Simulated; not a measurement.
# Run report: GdN, single-point calculation

GdN (4 atoms in the cell), computed with DFT, PBE, paw_fr, spin-orbit coupling, Ueff = 6 eV on Gd f.

The structure was built on a prototype by a generator; it need not be a known phase. The run did not end well.

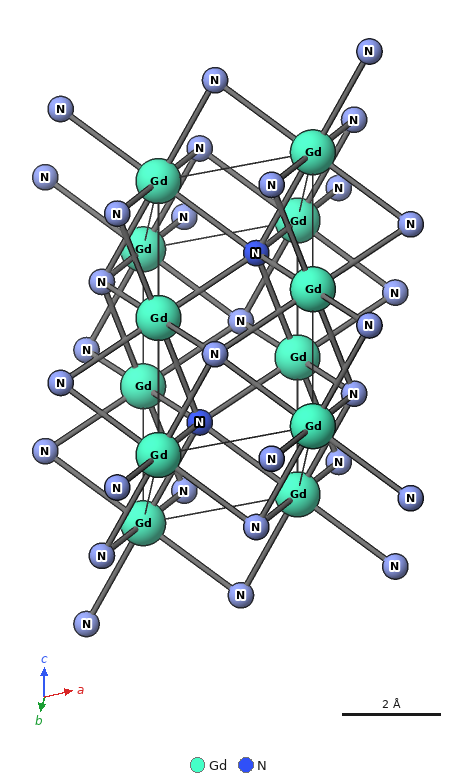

*The structure (ball-and-stick view of the cell of the calculation, seen at an oblique angle; neighbours outside the cell are drawn fainter). An atom can appear more than once, as a periodic image.*

Input
```yaml
crystal:
  lattice:
    - [3.475975949063, -2.886750610335e-11, 0.0]
    - [-1.737987974506, 3.010283474847, 0.0]
    - [0.0, 0.0, 6.1148182391]
  atoms:
    - { symbol: Gd, position: [0.0, 0.0, 0.0], spin: 7.0, spin_axis: [0, 0, 1] }
    - { symbol: Gd, position: [0.0, 0.0, 0.5], spin: 7.0, spin_axis: [0, 0, 1] }
    - { symbol: "N", position: [0.3333333333333, 0.6666666666667, 0.25] }
    - { symbol: "N", position: [0.6666666666667, 0.3333333333333, 0.75] }
basis:
  ecutwfc: 420
  ecutrho_ratio: 4
kpoints:
  mp_grid: { grid: [10, 10, 6] }
hamiltonian:
  xc: pbe
  hubbard: { sites: [{ species: Gd, l: f, u_eff: 6.0 }] }
  pseudopotentials: { kind: paw_fr }
scf:
  occupations: { method: gaussian, width: 0.05 }
output:
  forces: true
  stress: true
magnetization:
  noncollinear: true
  spin_orbit: true
```

Hardware: 2 threads of Arm Neoverse V2, 24 GiB of memory available, shared host.

Run as:
```bash
dft run input.yaml --threads 2 --pin off --max-ram 2662MiB --backend cpu --events-out ev --progress --plain --runs-dir out
```

Output
```
Warning: output.stress: scf.convergence.dr2_threshold = 1e-7 eV (the SCF's general default) is looser than the 4e-10 eV advised for a printed stress (1e-10 eV for each atom of the cell: 4). What an SCF threshold leaves in a stress goes as its square root, and in the free energy as the threshold itself, and one threshold admits the most on a small cell: of the crystals measured, under no hybrid functional and no lock of the moments, on runs that ended without the residual-converged pass, on stresses that held no estimate of that error, the worst erred by over 100 MPa in a component at 1e-7 eV an atom and by under 5 at 1e-10. Set scf.convergence.dr2_threshold to 4e-10 eV or tighter. The threshold is an SCF's pass mark: one that does not reach it within its budget of iterations ends unconverged, or closes short of it on a stop that the run arms, and scf.convergence.dr2_threshold's page says what that costs each kind of run
Gd: projections on atomic orbitals take those of the free atom [Kr 4d10] 4f7 5s2 5p6 5d1 6s2, of charge +0.00 (hamiltonian.pseudopotentials.projection_atoms); the dataset's partial waves leave at most 3.2e-4 of an orbital's norm unspanned inside its sphere
N: projections on atomic orbitals take those of the free atom [He] 2s2 2p3, of charge +0.00 (hamiltonian.pseudopotentials.projection_atoms); the dataset's partial waves leave at most 3.0e-12 of an orbital's norm unspanned inside its sphere
band count auto-derived: 70, from the close of a first SCF at 56 (N_el = 46.0; filled up to band 46; 56 by the electrons, moments and atoms)
Engine: dft, aarch64-unknown-linux-gnu
Pseudopotentials: kind: paw_fr
Pseudopotential: Gd, paw_fr, valence charge 18, recommended cutoff 420 eV (normal), Gd.paw#standard-fr
Pseudopotential: N, paw_fr, valence charge 5, recommended cutoff 420 eV (normal), N.paw#standard-fr
Functional definition: PBE
  parameter kappa = 0.804
  parameter beta = 0.06672455060314922
  exchange = pbe_x(kappa = kappa, mu = beta*pi^2/3)
  correlation = pbe_c(beta = beta)
Crystal: 4 atoms, lattice volume = 63.983 Å³
Basis set: ecut = 420 eV, 1287 PW (Γ), exchange–correlation on 48×48×90 points (8 copies of the dense FFT grid, shifted against one another)
Bands: 56, of which v1, the nominal top of the filled ones, is band 46 counted from 1 (45 counted from 0)
Symmetry: 12 space group operations + 12 with time reversal
Magnetic group: BNS 194.270 (UNI 1500), of the structure as read, at distance tolerance 4.0e-5 Å
k-points: 56 of 600 (time reversal used)
Projection manifold: j_resolved (fully-relativistic pseudo-atomic orbitals)
Non-local potential: Gd, projectors of the file, l = 0: 3, l = 1: 4, l = 2: 4, l = 3: 6
Non-local potential: N, projectors of the file, l = 0: 2, l = 1: 4, l = 2: 2
PAW form: soft (Blöchl's): semilocal exchange-correlation on the pseudo side does not see the compensation charge
PAW one-centre angular grid: Gd, 590 points (default); XC on 64 Gauss nodes
PAW one-centre angular grid: N, 110 points (default); XC on 64 Gauss nodes
Initial density: superposition of atomic densities (chi_scale 0.1, normalization cell, long waves kept (reshape's long-wave potential 0.00 eV rms))
Starting moments: Σ|m| = 14 μB on 2 of 4 sites
Initial wavefunctions: pseudopotential atomic-orbital guess
Functional: x = pbe(κ = 0.804, μ = 0.2195149727645171), c = pbe(β = 0.06672455060314922)
SCF iter   1: F=—  HF=-19450.708899 eV  |F-HF|=—  |Δ(HF+E_count)|=         —  Δρ=5.38e-1  dr2=2.51e0  dr2_m=4.25e1  ethr=3.10e-3  |M|=1.40e1 ∫|m|=1.48e1 μB  |m|>n=0.0e0 m-floor=0.0e0 τ_xc=1.3e-14 mc-row=0.0e0  β_m=1.00  ⟨swp⟩=5.1  Hψ=14958  notcnv=0  defer=6
preconditioner: auto → Kerker (q_TF=auto, 2.582 Å⁻¹)  [metal: Δε(μ)=0.044 eV  Ē_g=12.465 eV  σ=0.050 eV  W_gap=0.46  n_scr=22 (ndim 8)  ℏωp=30.1 eV  f_vac=0.000  D(μ)=0.28/eV (n_scr^D=0)]
spin=Noncollinear: Kerker preconditioning applied to the charge; magnetization (m_x, m_y, m_z) channels mix plain (no charge-response kernel on spin).
SCF iter   2: F=—  HF=-19443.501522 eV  |F-HF|=—  |Δ(HF+E_count)|=    7.21e0  Δρ=4.48e-2  dr2=8.91e-1  dr2_m=2.35e-1  ethr=3.10e-3  |M|=1.39e1 ∫|m|=1.46e1 μB  |m|>n=8.7e-5 m-floor=2.0e-4 τ_xc=1.0e-3 mc-row=2.0e-4  β_m=1.00  ⟨swp⟩=4.0  Hψ=9323  notcnv=0  defer=281
SCF iter   3: F=—  HF=-19449.796163 eV  |F-HF|=—  |Δ(HF+E_count)|=    6.29e0  Δρ=2.14e-2  dr2=1.66e-1  dr2_m=1.52e-3  ethr=1.94e-3  |M|=1.39e1 ∫|m|=1.45e1 μB  |m|>n=0.0e0 m-floor=0.0e0 τ_xc=1.3e-3 mc-row=0.0e0  β_m=0.30  ⟨swp⟩=3.5  Hψ=6920  notcnv=0  defer=268
SCF iter   4: F=—  HF=-19453.821058 eV  |F-HF|=—  |Δ(HF+E_count)|=    4.02e0  Δρ=5.85e-3  dr2=1.95e-2  dr2_m=5.06e-3  ethr=3.62e-4  |M|=1.39e1 ∫|m|=1.45e1 μB  |m|>n=0.0e0 m-floor=0.0e0 τ_xc=1.5e-3 mc-row=0.0e0  β_m=1.00  ⟨swp⟩=6.7  Hψ=7998  notcnv=0  defer=299
SCF iter   5: F=—  HF=-19455.547222 eV  |F-HF|=—  |Δ(HF+E_count)|=    1.73e0  Δρ=6.62e-3  dr2=1.04e-2  dr2_m=1.59e-3  ethr=4.23e-5  |M|=1.39e1 ∫|m|=1.45e1 μB  |m|>n=0.0e0 m-floor=0.0e0 τ_xc=1.5e-3 mc-row=0.0e0  β_m=1.00  ⟨swp⟩=4.4  Hψ=7084  notcnv=0  defer=303
SCF iter   6: F=—  HF=-19456.342732 eV  |F-HF|=—  |Δ(HF+E_count)|=   7.96e-1  Δρ=1.77e-3  dr2=2.15e-3  dr2_m=4.89e-4  ethr=2.25e-5  |M|=1.39e1 ∫|m|=1.45e1 μB  |m|>n=0.0e0 m-floor=0.0e0 τ_xc=1.5e-3 mc-row=0.0e0  β_m=0.30  ⟨swp⟩=3.8  Hψ=6696  notcnv=0  defer=297
Mixer restart at iter 6: flushing history
spin-set hold released at iteration 6 (site moments contracting): the magnetisation degrees of freedom join the quasi-Newton model from the next iteration; the mixer history was flushed
SCF iter   7: F=—  HF=-19456.735218 eV  |F-HF|=—  |Δ(HF+E_count)|=   3.92e-1  Δρ=2.65e-3  dr2=1.26e-3  dr2_m=1.06e-3  ethr=4.67e-6  |M|=1.39e1 ∫|m|=1.45e1 μB  |m|>n=0.0e0 m-floor=0.0e0 τ_xc=1.5e-3 mc-row=0.0e0  β_m=0.65  ⟨swp⟩=4.4  Hψ=7379  notcnv=0  defer=297
SCF iter   8: F=—  HF=-19457.129834 eV  |F-HF|=—  |Δ(HF+E_count)|=   3.95e-1  Δρ=2.57e-3  dr2=3.51e-4  dr2_m=9.80e-4  ethr=2.73e-6  |M|=1.39e1 ∫|m|=1.44e1 μB  |m|>n=0.0e0 m-floor=0.0e0 τ_xc=1.4e-3 mc-row=0.0e0  β_m=0.82  ⟨swp⟩=6.0  Hψ=8818  notcnv=0  defer=304
SCF iter   9: F=—  HF=-19457.131493 eV  |F-HF|=—  |Δ(HF+E_count)|=   1.66e-3  Δρ=6.96e-4  dr2=4.61e-5  dr2_m=7.81e-5  ethr=7.63e-7  |M|=1.39e1 ∫|m|=1.44e1 μB  |m|>n=0.0e0 m-floor=0.0e0 τ_xc=1.4e-3 mc-row=0.0e0  β_m=0.91  ⟨swp⟩=3.3  Hψ=7115  notcnv=0  defer=298
SCF iter  10: F=—  HF=-19457.132274 eV  |F-HF|=—  |Δ(HF+E_count)|=   7.81e-4  Δρ=6.24e-4  dr2=2.60e-4  dr2_m=3.51e-5  ethr=1.00e-7  |M|=1.39e1 ∫|m|=1.44e1 μB  |m|>n=0.0e0 m-floor=0.0e0 τ_xc=1.4e-3 mc-row=0.0e0  β_m=0.77  ⟨swp⟩=4.3  Hψ=8846  notcnv=0  defer=298
SCF iter  11: F=—  HF=-19457.132205 eV  |F-HF|=—  |Δ(HF+E_count)|=   6.89e-5  Δρ=8.61e-5  dr2=4.30e-6  dr2_m=2.51e-6  ethr=1.00e-7  |M|=1.39e1 ∫|m|=1.44e1 μB  |m|>n=0.0e0 m-floor=0.0e0 τ_xc=1.4e-3 mc-row=0.0e0  β_m=0.88  ⟨swp⟩=4.2  Hψ=7846  notcnv=0  defer=291
SCF iter  12: F=—  HF=-19457.132262 eV  |F-HF|=—  |Δ(HF+E_count)|=   5.67e-5  Δρ=1.75e-4  dr2=1.80e-5  dr2_m=6.25e-7  ethr=9.35e-9  |M|=1.39e1 ∫|m|=1.44e1 μB  |m|>n=0.0e0 m-floor=0.0e0 τ_xc=1.4e-3 mc-row=0.0e0  β_m=0.79  ⟨swp⟩=4.2  Hψ=7465  notcnv=0  defer=291
SCF iter  13: F=—  HF=-19457.132261 eV  |F-HF|=—  |Δ(HF+E_count)|=   2.46e-7  Δρ=2.60e-5  dr2=3.35e-7  dr2_m=2.15e-7  ethr=9.35e-9  |M|=1.39e1 ∫|m|=1.44e1 μB  |m|>n=0.0e0 m-floor=0.0e0 τ_xc=1.4e-3 mc-row=0.0e0  β_m=0.90  ⟨swp⟩=4.7  Hψ=8221  notcnv=0  defer=290
SCF iter  14: F=—  HF=-19457.132263 eV  |F-HF|=—  |Δ(HF+E_count)|=   1.29e-6  Δρ=1.31e-5  dr2=1.21e-8  dr2_m=5.71e-8  ethr=2.17e-10  |M|=1.39e1 ∫|m|=1.44e1 μB  |m|>n=0.0e0 m-floor=0.0e0 τ_xc=1.4e-3 mc-row=0.0e0  β_m=0.95  ⟨swp⟩=27.9  Hψ=27078  notcnv=0
```

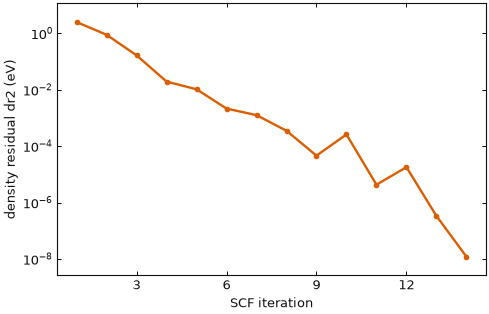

*Convergence of the self-consistent field: density residual dr2 against the SCF iteration.*

The run ended after 14 iterations.

Outcome

```json
{"quantity": "outcome", "value": "stopped at the time limit"}
{"quantity": "space group (tolerance 0.01 Å)", "value": "P6₃/mmc (194)"}
{"quantity": "wall time", "value": "75 s (CPU time 2.5 min)"}
{"quantity": "peak memory", "value": "0.98 GiB"}
```

Diagnosis

Settings chosen away from the usual ones: hamiltonian.pseudopotentials = {"kind": "paw_fr"}, magnetization = {"noncollinear": true, "spin_orbit": true}. The run was cut off by its time limit, so the output is incomplete. Warnings of the run: the SCF threshold is looser than advised for the printed stress.
